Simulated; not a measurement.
# GaN: p-type power factor against doping

GaN (space group F4̄3m, No. 216), with a = 4.498 Å, at 600 K. The bands were computed in the unnamed code with r²SCAN and spin–orbit coupling on 18 × 18 × 18 k-points. The curves assume rigid bands and one relaxation time τ for all carriers. The cell was relaxed with the same functional.

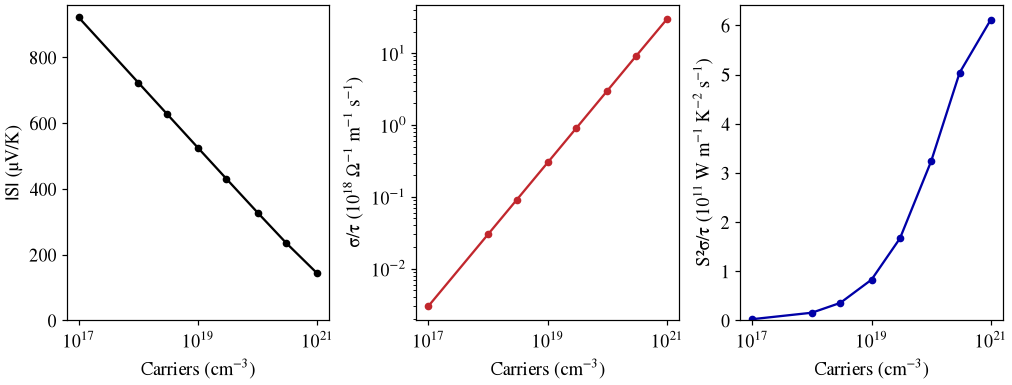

More holes conduct better but lower |S|; S²σ weighs the two. Here S²σ/τ still rises at 10²¹ cm⁻³, the heaviest doping shown, where |S| is 143 µV/K. To turn this into a power factor one needs τ, which these bands don't give: with τ = 10 fs it would be 61 µW cm⁻¹ K⁻². Whether the crystal can be doped that far is another question. GaN usually takes another structure.

Wall times in the study that this comes from, which may hold more runs than are used here (unnamed code, GaN, 2 atoms, cutoff 500 eV), all on 4 threads of Arm Neoverse V1, shared host:

| run | level | k-mesh | dense mesh | runs | wall time |
| --- | --- | --- | --- | --- | --- |
| SCF | r2SCAN | 8×8×8 | – | 1 | 1.4 s |
| cell relaxation | r2SCAN | 10×10×10 | – | 2 | 2.2 to 3.7 s each |
| SCF, dense-mesh levels and bands, from a saved state | r2SCAN | 10×10×10 | 18×18×18 | 1 | 3.7 s |
| SCF and states at listed k-points, from a saved state | r2SCAN | 10×10×10 | – | 1 | 2 s |
| SCF | r2SCAN, spin-orbit | 10×10×10 | – | 1 | 5.7 s |
| SCF, dense-mesh levels and bands, from a saved state | r2SCAN, spin-orbit | 10×10×10 | 18×18×18 | 1 | 15 s |
| SCF and states at listed k-points, from a saved state | r2SCAN, spin-orbit | 10×10×10 | – | 1 | 9 s |

Each time is that of one step. Some steps read the files of earlier runs, which need not all be listed here.
